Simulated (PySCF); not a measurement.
HS2F2 (charge −1): interaction-energy calculation

- system: HS2F2, charge −1
- method: CCSD(T)/aug-cc-pVDZ and MP2/aug-cc-pVTZ, aug-cc-pVQZ counterpoise interaction energy, frozen core, gas phase (PySCF 2.14.0)

The geometry comes from this level: PBE0-D3(BJ)/def2-TZVPD, rigid scan.

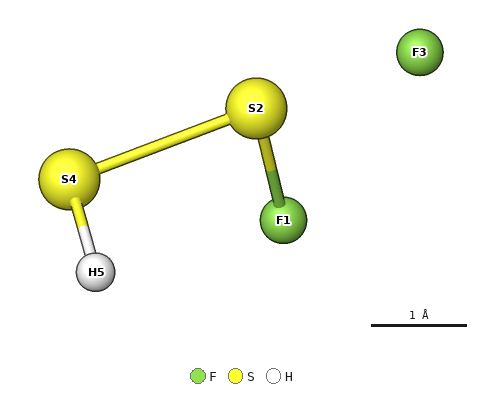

**Figure 1.** The structure as given in the input (ball-and-stick view, seen at a tilt; atoms are numbered from 1 in the order of the input). Bond lengths as drawn: F–S 1.65 Å, H–S 1.35 Å and S–S 2.13 Å.

**Input file**
```
{"job": {"kind": "intercc", "basis": "aug-cc-pVDZ", "basis_mid": "aug-cc-pVTZ", "basis_large": "aug-cc-pVQZ"}, "charge": -1, "multiplicity": 1, "parts": [{"atoms": "0-2", "charge": 0, "multiplicity": 1}, {"atoms": "3-4", "charge": -1, "multiplicity": 1}]}
F     -1.188197    -0.420103     0.107307
S     -0.082605     0.761310    -0.194500
F      1.182113    -0.600557     0.000917
S     -1.633478     2.203196    -0.450107
H     -1.853963     2.533776     0.836504
```

The first line tells a small driver script what to run in PySCF; the rest is the geometry in Å.

Launch command:
```bash
OMP_NUM_THREADS=1 python <driver script> task.json out
```

**Log**
```
part 1, own basis, geometry of the cluster: E = -596.3966373431 (as before)

part 2, own basis, geometry of the cluster: E = -398.1455238217 (as before)

part 1, own basis, relaxed alone: E = -596.4448807702 (as before)

part 2, own basis, relaxed alone: E = -398.1455263899 (as before)

cluster
final grid: 6040 points
cycle   1  E = -994.5608154894  dE = -1.842e-01  |g| = 2.158e-01  |ddm| = 2.029e+00
cycle   2  E = -994.5941479876  dE = -3.333e-02  |g| = 1.016e-01  |ddm| = 6.647e-01
cycle   3  E = -994.6033933546  dE = -9.245e-03  |g| = 6.699e-02  |ddm| = 3.369e-01
cycle   4  E = -994.6067642264  dE = -3.371e-03  |g| = 1.878e-02  |ddm| = 2.444e-01
cycle   5  E = -994.6070823003  dE = -3.181e-04  |g| = 7.081e-03  |ddm| = 7.157e-02
cycle   6  E = -994.6071193440  dE = -3.704e-05  |g| = 2.000e-03  |ddm| = 2.042e-02
cycle   7  E = -994.6071229420  dE = -3.598e-06  |g| = 6.620e-04  |ddm| = 6.805e-03
cycle   8  E = -994.6071232522  dE = -3.102e-07  |g| = 2.719e-04  |ddm| = 1.908e-03
cycle   9  E = -994.6071233009  dE = -4.874e-08  |g| = 1.065e-04  |ddm| = 7.073e-04
cycle  10  E = -994.6071233098  dE = -8.861e-09  |g| = 4.152e-05  |ddm| = 3.079e-04
cycle  11  E = -994.6071233116  dE = -1.784e-09  |g| = 1.396e-05  |ddm| = 1.686e-04
cycle  12  E = -994.6071233118  dE = -1.930e-10  |g| = 5.240e-06  |ddm| = 5.458e-05
converged SCF energy = -994.6071233118

part 1 in the basis of the cluster
final grid: 6040 points
cycle   1  E = -596.3970322090  dE = -3.855e-04  |g| = 3.666e-03  |ddm| = 4.537e-01
cycle   2  E = -596.3970362185  dE = -4.009e-06  |g| = 4.630e-04  |ddm| = 4.847e-02
cycle   3  E = -596.3970363054  dE = -8.695e-08  |g| = 5.368e-05  |ddm| = 6.975e-03
cycle   4  E = -596.3970363067  dE = -1.313e-09  |g| = 2.261e-05  |ddm| = 3.615e-04
cycle   5  E = -596.3970363069  dE = -1.548e-10  |g| = 9.215e-06  |ddm| = 4.774e-05
converged SCF energy = -596.3970363069

part 2 in the basis of the cluster
final grid: 6040 points
cycle   1  E = -398.1453524487  dE = -5.449e-05  |g| = 1.569e-03  |ddm| = 1.947e-01
cycle   2  E = -398.1453534428  dE = -9.942e-07  |g| = 2.968e-04  |ddm| = 3.119e-02
cycle   3  E = -398.1453535168  dE = -7.392e-08  |g| = 1.367e-04  |ddm| = 6.964e-03
cycle   4  E = -398.1453535250  dE = -8.244e-09  |g| = 3.705e-05  |ddm| = 1.136e-03
cycle   5  E = -398.1453535269  dE = -1.924e-09  |g| = 8.541e-06  |ddm| = 5.884e-04
cycle   6  E = -398.1453535270  dE = -9.175e-11  |g| = 2.094e-06  |ddm| = 7.429e-05
converged SCF energy = -398.1453535270

Interaction energy (kcal/mol)
  counterpoise      -50.245
  uncorrected       -52.278
  dispersion part     0.000
  deformation        19.792
  binding           -30.453

Decomposition of the uncorrected value (kcal/mol)
  electrostatic    -150.683
  Pauli             254.442
  orbital          -144.659
  dispersion          0.000
  correlation       -11.378

Charge of each part in the cluster: -0.356 -0.644
part 1, own basis, geometry of the cluster: E = -596.4160882942 (as before)

part 2, own basis, geometry of the cluster: E = -398.1488511307 (as before)

part 1, own basis, relaxed alone: E = -596.4660102062 (as before)

part 2, own basis, relaxed alone: E = -398.1488542183 (as before)

cluster
final grid: 6040 points
cycle   1  E = -994.5843069958  dE = -1.841e-01  |g| = 2.193e-01  |ddm| = 1.845e+00
cycle   2  E = -994.6178091768  dE = -3.350e-02  |g| = 1.031e-01  |ddm| = 6.226e-01
cycle   3  E = -994.6270583436  dE = -9.249e-03  |g| = 6.682e-02  |ddm| = 3.465e-01
cycle   4  E = -994.6305372688  dE = -3.479e-03  |g| = 1.991e-02  |ddm| = 2.716e-01
cycle   5  E = -994.6308783996  dE = -3.411e-04  |g| = 7.536e-03  |ddm| = 8.614e-02
cycle   6  E = -994.6309202338  dE = -4.183e-05  |g| = 2.138e-03  |ddm| = 2.808e-02
cycle   7  E = -994.6309243531  dE = -4.119e-06  |g| = 7.129e-04  |ddm| = 9.052e-03
cycle   8  E = -994.6309246954  dE = -3.423e-07  |g| = 2.891e-04  |ddm| = 2.144e-03
cycle   9  E = -994.6309247512  dE = -5.579e-08  |g| = 1.131e-04  |ddm| = 8.619e-04
cycle  10  E = -994.6309247609  dE = -9.722e-09  |g| = 4.467e-05  |ddm| = 3.810e-04
cycle  11  E = -994.6309247630  dE = -2.074e-09  |g| = 1.528e-05  |ddm| = 2.168e-04
cycle  12  E = -994.6309247632  dE = -2.274e-10  |g| = 5.671e-06  |ddm| = 7.726e-05
converged SCF energy = -994.6309247632

part 1 in the basis of the cluster
final grid: 6040 points
cycle   1  E = -596.4162474359  dE = -1.504e-04  |g| = 2.249e-03  |ddm| = 5.289e-01
cycle   2  E = -596.4162488310  dE = -1.395e-06  |g| = 2.570e-04  |ddm| = 5.104e-02
cycle   3  E = -596.4162488539  dE = -2.284e-08  |g| = 2.650e-05  |ddm| = 6.596e-03
cycle   4  E = -596.4162488541  dE = -2.240e-10  |g| = 1.657e-05  |ddm| = 2.571e-04
converged SCF energy = -596.4162488541

part 2 in the basis of the cluster
final grid: 6040 points
cycle   1  E = -398.1486505186  dE = -1.957e-05  |g| = 1.126e-03  |ddm| = 2.746e-01
cycle   2  E = -398.1486511513  dE = -6.327e-07  |g| = 2.851e-04  |ddm| = 4.244e-02
cycle   3  E = -398.1486512202  dE = -6.891e-08  |g| = 1.422e-04  |ddm| = 9.777e-03
cycle   4  E = -398.1486512321  dE = -1.188e-08  |g| = 3.463e-05  |ddm| = 3.049e-03
cycle   5  E = -398.1486512338  dE = -1.727e-09  |g| = 7.768e-06  |ddm| = 4.934e-04
cycle   6  E = -398.1486512339  dE = -6.798e-11  |g| = 2.063e-06  |ddm| = 2.367e-04
converged SCF energy = -398.1486512339

Interaction energy (kcal/mol)
  counterpoise      -53.446
  uncorrected       -54.498
  dispersion part     0.000
  deformation        21.452
  binding           -31.994

Decomposition of the uncorrected value (kcal/mol)
  electrostatic    -150.477
  Pauli             253.735
  orbital          -144.797
  dispersion          0.000
  correlation       -12.959

Charge of each part in the cluster: -0.356 -0.644
part 1 in the basis of the cluster: E(HF) = -596.328733127  E2 = -0.569003944  E(CCSD corr) = -0.581998987  (T) = -0.019958770
part 2 in the basis of the cluster: E(HF) = -398.133964881  E2 = -0.162870249  E(CCSD corr) = -0.179703563  (T) = -0.006330017
cluster: E(HF) = -994.522445978  E2 = -0.738282684  E(CCSD corr) = -0.760637012  (T) = -0.026717760

Counterpoise interaction energy (kcal/mol)
  hf_small                 -37.492
  mp2_small                -41.514
  ccsd_small               -36.824
  ccsdt_small              -37.093
  hf_large                 -41.431
  mp2_large                -53.446
  hf_middle                -40.621
  mp2_middle               -50.245
  scs_mp2_large            -48.440
  mp2_limit                -55.191
  ccsdt_less_mp2             4.421
  ccsdt_limit_estimate     -50.770
  bsse_mp2_large             1.051
```

**Summary**

```json
{"quantity": "outcome", "value": "converged"}
{"quantity": "T1 diagnostic", "value": "0.018"}
{"quantity": "hardware", "value": "1 CPU thread, shared host"}
{"quantity": "wall time", "value": "4.9 min"}
{"quantity": "peak memory", "value": "1.5 GiB"}
```

Hardware used: one thread of Arm Neoverse N1. The machine was shared with other jobs.
